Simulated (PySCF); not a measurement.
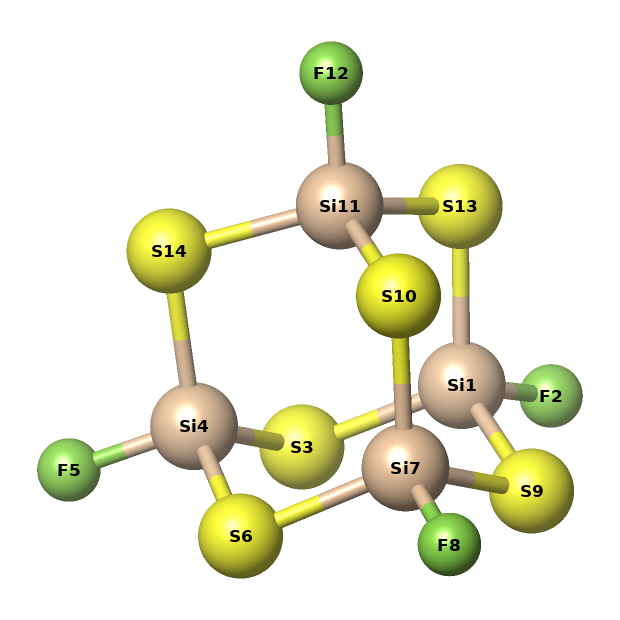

The computed structure is the end point of a PBE0-D3(BJ)/def2-SVP optimisation. No frequency run is at hand to confirm it as a minimum. Properties computed with B3LYP/pcJ-1 indirect spin-spin coupling, non-relativistic, gas phase (PySCF 2.14.0). Isotopes: 19F, 33S, 29Si.

Give the spin–spin coupling constants of these pairs, with the number of bonds between them: Si1/F2, S3/Si4, Si4/S6, F2/S9, Si7/Si11, F8/S9, F8/S10, F12/S14, F5/Si11, F8/Si11.

```csv
pair,bonds apart,J (Hz)
"Si1, F2",1,466.4
"S3, Si4",1,33.4
"Si4, S6",1,33.4
"F2, S9",2,4.1
"Si7, Si11",2,9.9
"F8, S9",2,4.1
"F8, S10",2,4.3
"F12, S14",2,4.2
"F5, Si11",3,−10.3
"F8, Si11",3,−10.1
```

Density functionals are unreliable for couplings to fluorine, so those rows may be far off.

Run time: the B3LYP/pcJ-1 indirect spin-spin coupling run behind this (14 atoms in its input) took 4.2 min on 2 threads of Intel Xeon 6975P-C, with a peak memory of 2.9 GiB. The host was shared with other jobs, which can slow a run.
